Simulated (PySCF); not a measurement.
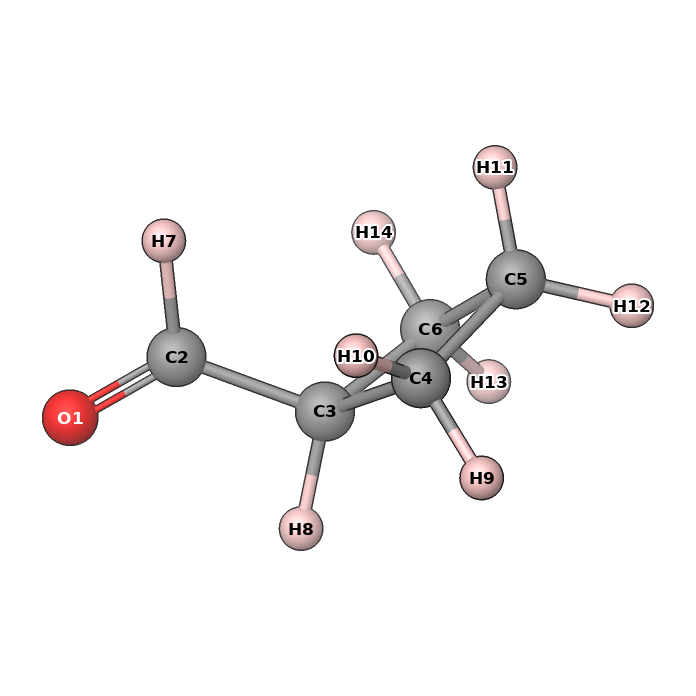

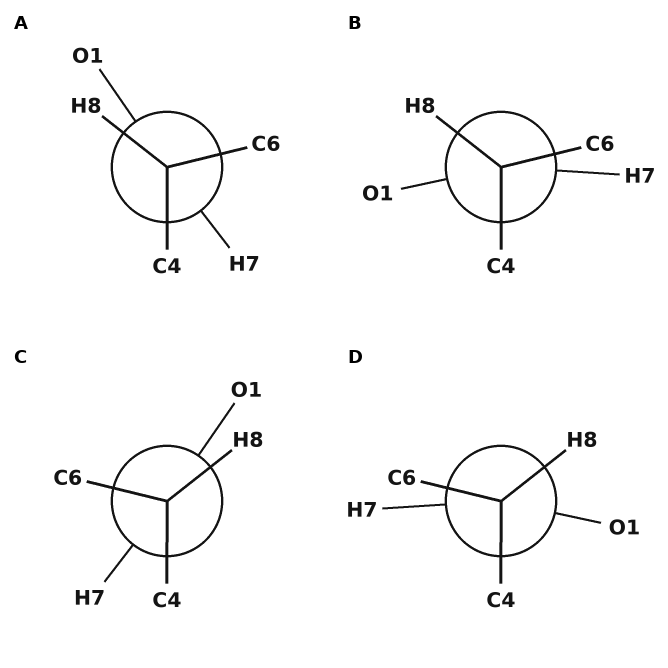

Depth is shown by fading: the farther an atom, the more it takes the colour of the background. Bonds that would overlap in a projection are set slightly apart. Geometry: a distorted geometry made from a computed GFN2-xTB structure, not a minimum.

Which Newman projection shows the view along C3–C2, with C3 in front?

C. The torsion angle C4–C3–C2–O1 is −138°, anticlinal.

The PBE0/pcSseg-1 NMR shielding run behind this (14 atoms in its input) took 14 s of wall time on one thread (processor not recorded).
